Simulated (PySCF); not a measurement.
**CH4AlF (SMILES [CH3][AlH][F]): density, localisation and related maps**

```yaml
atoms:
  - { symbol: C, position_ang: [-0.9241, -0.0512, 0.0910] }
  - { symbol: Al, position_ang: [1.0432, 0.1021, -0.1050] }
  - { symbol: F, position_ang: [2.0375, -1.1838, -0.3920] }
  - { symbol: H, position_ang: [-1.3910, 0.9188, 0.2759] }
  - { symbol: H, position_ang: [-1.3968, -0.4731, -0.8028] }
  - { symbol: H, position_ang: [-1.2064, -0.7086, 0.9207] }
  - { symbol: H, position_ang: [1.8410, 1.4008, -0.0148] }
```

Geometry: GFN2-xTB.

Theory: PBE0/pcSseg-1, SCF density, gas phase, non-relativistic in PySCF.

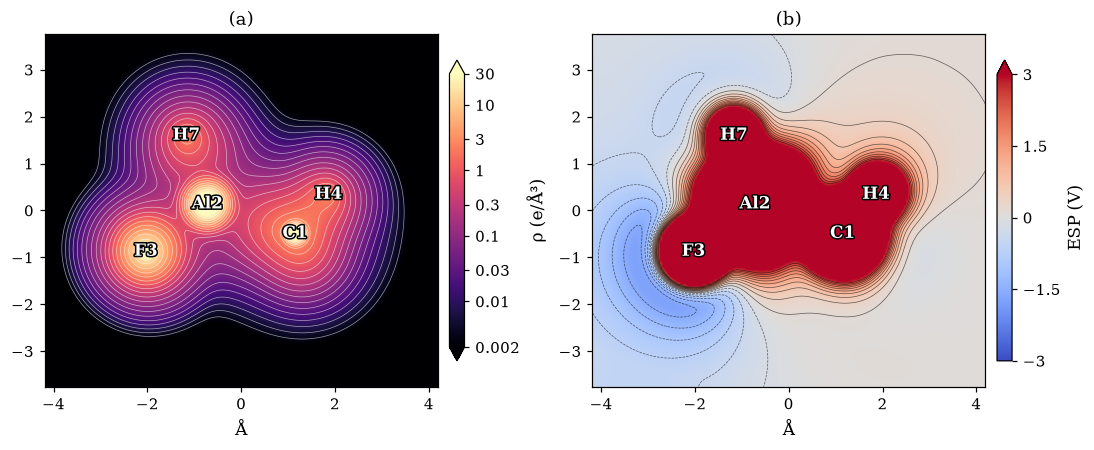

Figure 1. (a) electron density; (b) electrostatic potential on the plane of atoms C1, Al2 and H7.

### Describe what can be read from this map.

- Atoms in the plane: C, Al, F and H.
- Al–F (1.65 Å): ρ at the midpoint is about 0.85 e/Å³.
- C–Al (1.98 Å): the density is about 0.69 e/Å³ at the midpoint.
- C–H (1.09 Å): ρ at the midpoint is about 1.9 e/Å³.
- Al–H (1.53 Å): ρ is about 0.61 e/Å³ halfway.
- In this plane, outside the dense part of the molecule, the potential is most negative (−1.7 V) near F3.

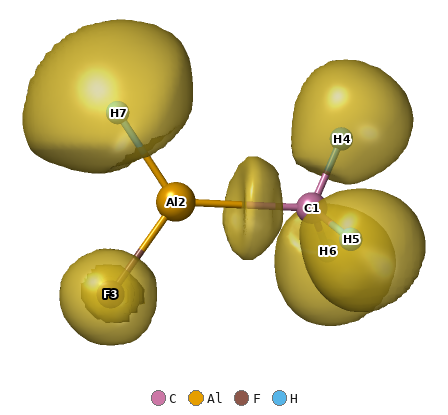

Figure 2. Isosurface of the electron localisation function at 0.8 (yellow), seen at a tilt. Core shells and regions of very low density are left out.

### Identify the bonds, lone pairs and shells in this picture.

The ELF exceeds this value in one region between bonded Al–C atoms (shared pairs), four regions around hydrogen nuclei and one region wrapped around F (its valence shell). Along the contacts the grid gives the following. Al–F (1.65 Å): the ELF peaks at about 0.85 in the valence shell of F, 0.5 Å from its nucleus, and is about 0.30 at the midpoint. C–Al (1.98 Å): the ELF peaks at about 0.95 between the atoms, as expected for a shared but strongly polarised pair.

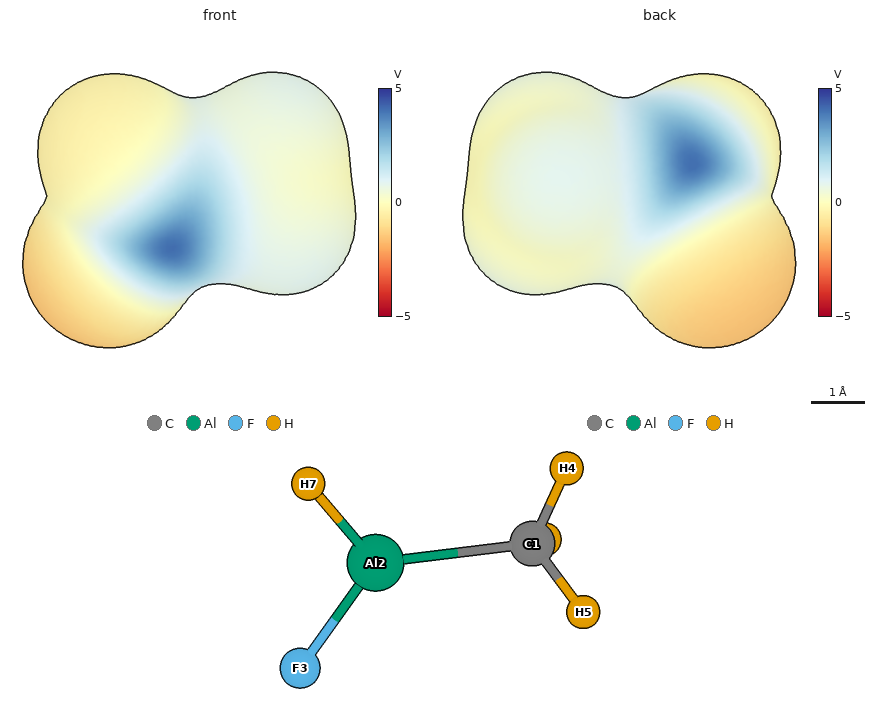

Figure 3. The molecular electrostatic potential painted on the density surface at 0.002 e/bohr³, seen from the front and from behind; the colour scale runs from red (negative) to blue (positive). The bare structure is drawn below in the same view.

### Which sites attract a positive test charge, and which a negative one?

A positive charge is drawn to the negative regions and a negative charge to the positive ones. The most negative region (about −1.5 V, or −35 kcal/mol for a unit charge) lies over F3, the most positive (about +3.9 V, or +90 kcal/mol for a unit charge) over Al2.

### What dipole moment does the calculation give?

Its dipole moment is 1.91 D.

The PBE0/pcSseg-1 NMR shielding run behind this (7 atoms in its input) needed 5.1 s on one thread of Arm Neoverse V1, with a peak memory of 0.34 GiB. The host was shared with other jobs, which can slow a run.
